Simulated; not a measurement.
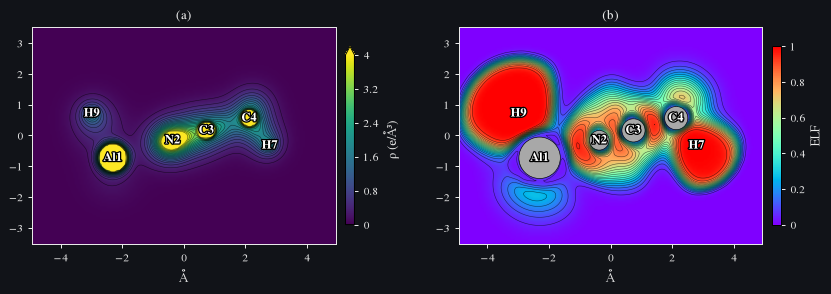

Figure 1: C2H6AlN (Al(NCMe)H3). (a) total electron density; (b) ELF on the plane of atoms C3, C4 and H7. Grey discs cover the atomic cores in the ELF map.

Geometry: r2SCAN-D4/def2-SVP.

Theory: RKS PBE0-D4/def2-TZVP.

```xyz
10

Al    0.0007    0.0066   -2.4020
N    -0.0085    0.0021   -0.3818
C    -0.0056   -0.0014    0.7756
C     0.0000   -0.0061    2.2201
H    -1.0327   -0.0412    2.5980
H     0.4897    0.9053    2.5945
H     0.5482   -0.8863    2.5881
H     1.5847    0.0079   -2.6526
H    -0.7890    1.3767   -2.6674
H    -0.7875   -1.3635   -2.6725
```

Q: What do the fields say about this system?

A:
- Atoms in the plane: Al, N, C and H.
- C–N (1.16 Å): ρ at the midpoint is about 3.6 e/Å³; the ELF peaks at about 0.85 between the atoms (a short, multiple covalent bond).
- C–C (1.44 Å): the density is about 1.9 e/Å³ at the midpoint; the ELF peaks at about 0.95 between the atoms; a covalent bond.
- Al–N (2.02 Å): ρ at the midpoint is about 0.44 e/Å³; the ELF peaks at about 0.95 in the valence shell of N, 0.7 Å from its nucleus, and is about 0.60 at the midpoint.
- C–H (1.10 Å): ρ is about 2 e/Å³ halfway; the ELF climbs to about 1 towards the hydrogen, as it does in any bond to H; an ordinary covalent bond to hydrogen.
- Al–H (1.60 Å): ρ is about 0.52 e/Å³ halfway; the ELF climbs to about 1 towards the hydrogen.

Time and hardware: the PBE0-D4/def2-TZVP single point behind this (10 atoms in its input) took 2.1 s of wall time on 4 threads of Arm Neoverse N1. Launch command: `dft run in.yaml --threads 4 --pin off --events-out ev --progress --plain --max-ram 3916MiB`. The host was shared, and the program was a development build.
